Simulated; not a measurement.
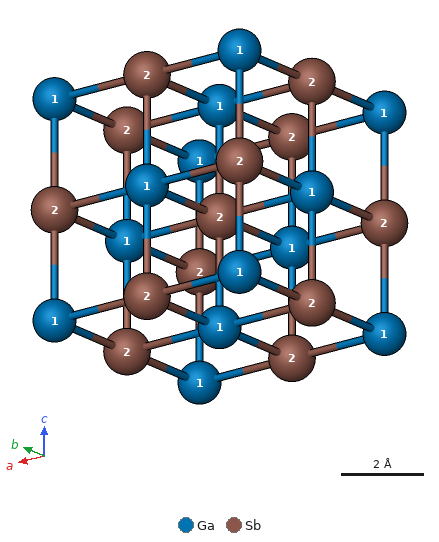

**Figure 1.** The structure as given in the input (ball-and-stick view of the cell 4 times as large as that of the calculation, set on its symmetry axes, seen at an oblique angle; atoms are numbered from 1 in the order of the input). An atom can appear more than once, as a periodic image. Near neighbours in the periodic cell (some may lie outside the picture): Ga has 6 Sb at 2.87 Å; Sb has 6 Ga at 2.87 Å.

# Run report: GaSb, single-point calculation

GaSb (2 atoms in the cell), set up with DFT, LDA, plane waves, PAW.

The structure was built on a prototype by a generator. The geometry comes from this level: r2SCAN.

Input:
```yaml
crystal:
  lattice:
    - [0.0, 2.8731179453, 2.8731179453]
    - [2.8731179453, 0.0, 2.8731179453]
    - [2.8731179453, 2.8731179453, 0.0]
  atoms:
    - { symbol: Ga, position: [0.0, 0.0, 0.0] }
    - { symbol: Sb, position: [0.5, 0.5, 0.5] }
kpoints:
  mp_grid: { grid: [4, 4, 4] }
hamiltonian:
  xc: lda
scf:
  occupations: { method: fermi_dirac, width: 0.02 }
output:
  optics:
    e_range: [0, 15]
    de: 0.1
    sigma: -0.1
    scissors: 0
    scheme: fermi_dirac
    drude_damping: 0.2
    bands: auto
```

Run on 4 threads of Arm Neoverse V2, 24 GiB of memory available, shared host.

Command:
```bash
dft run input.yaml --threads 4 --pin off --max-ram 3686MiB --backend cpu --events-out ev --progress --plain --runs-dir out
```

Log:
```
Error: invalid value for `output.optics.sigma`: must be finite and > 0; got -0.1 eV
```

Outcome:

```tsv
quantity	value
outcome	refused by the program
space group (tolerance 0.01 Å)	Fm-3m (225)
```

What went wrong:

Some settings of this run were drawn to be unusual or wrong. The program refused the input: “invalid value for `output.optics.sigma`: must be finite and > 0; got -0.1 eV”

Run time: the run behind this (2 atoms in its input) lasted 0.1 s of wall time on 4 threads of Arm Neoverse V2. The machine was shared, and the program was a development build.
